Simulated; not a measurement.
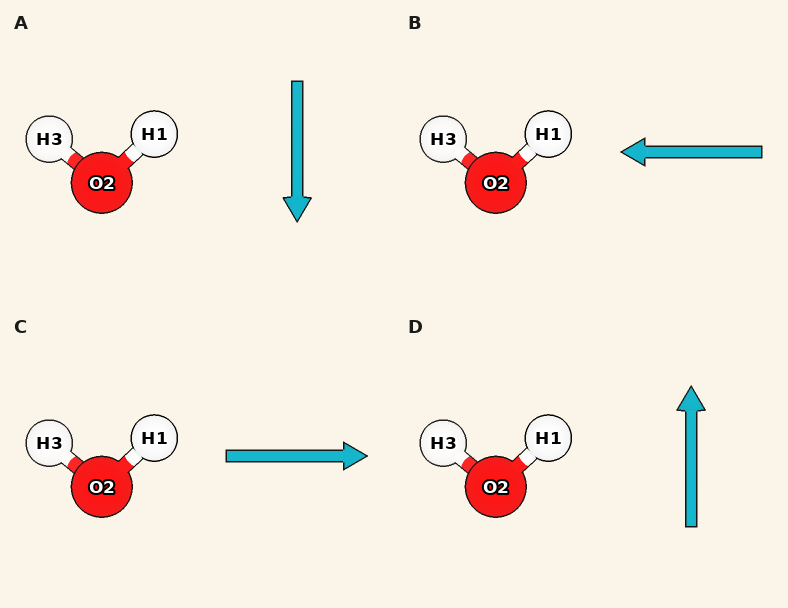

The same molecule four times, each with an arrow. Computed geometry: PBE0-D4/def2-TZVP optimisation. Properties computed with RKS PBE0-D4/def2-TZVP.

> Which arrow points along the dipole moment, from the negative to the positive end?

D. The dipole moment is 2.07 D; it points from the side of O2 to the side of H1, H3 (the outermost atoms at the two ends).

Run time: the PBE0-D4/def2-TZVP vibrational analysis behind this (3 atoms in its input) took 0.55 s on 4 threads of Arm Neoverse V2. The host was shared, and the program was a development build.
